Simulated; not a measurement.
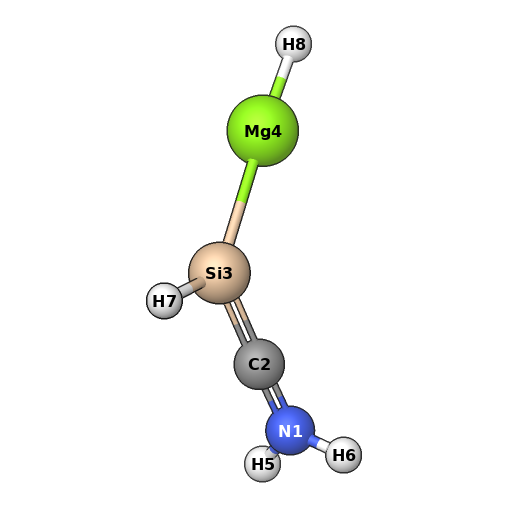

The atoms are numbered. The species has charge +1 and is a spin singlet. The geometry was computed by an optimisation with PBE0-D4/def2-TZVP. No frequency run is at hand to confirm it as a minimum.

Give these bond angles: C2–N1–H5, H5–N1–H6, N1–C2–Si3, C2–Si3–Mg4, C2–Si3–H7, Mg4–Si3–H7, Si3–Mg4–H8.

```
     angle  degrees
  C2–N1–H5    122.3
  H5–N1–H6    115.4
 N1–C2–Si3    178.0
C2–Si3–Mg4    120.6
 C2–Si3–H7    102.2
Mg4–Si3–H7    137.2
Si3–Mg4–H8    176.7
```

Run time: the PBE0-D4/def2-TZVP relaxation behind this (8 atoms in its input) took 56 s (wall time) on 2 threads of Intel Xeon Platinum 8259CL. The host was shared, so the time is rough. The program was a development build.
